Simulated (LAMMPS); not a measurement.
# Quenching a melt: 96GeO₂–4K₂O (mol %) glass

81 atoms are held at 4000 K as a melt and then, over the shaded 185 ps, cooled to 300 K at 20 K/ps at fixed volume, with the pair potential of Pedone and co-workers (2006) in LAMMPS; after 10 ps more at zero pressure the cell has 3.61 g/cm³. Dots are single snapshots, and so few atoms make the temperature jump about.

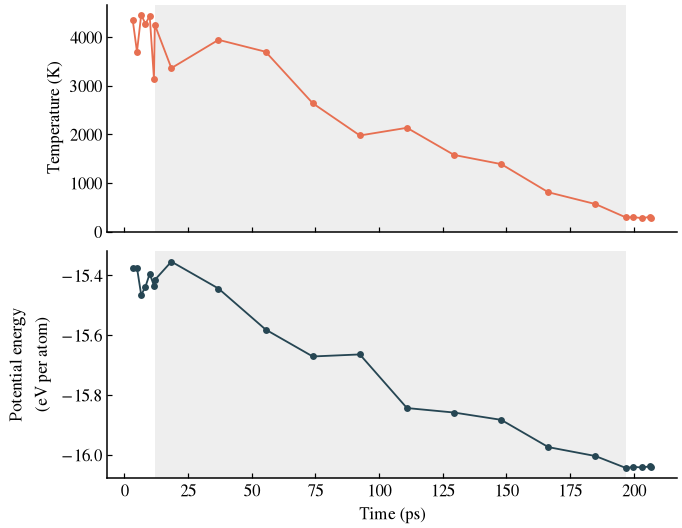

From the melt to the end the potential energy falls by 0.62 eV per atom. Atoms that swing about fixed places lose 3/2 k_B of it for each kelvin, 0.49 eV from the mean 4046 K of the melt to 290 K; the other 0.13 eV goes with the change of structure, and with the wider swings of a melt. 20 K/ps is 2 × 10¹³ K/s, many orders of magnitude faster than glass is made in practice.

Unless a measurement is named, the values are calculated.

Run time: 33 s on 1 thread of AMD EPYC 9B14 (Zen 4), shared host (LAMMPS, preparing the cell, K2Ge26O53, 81 atoms).
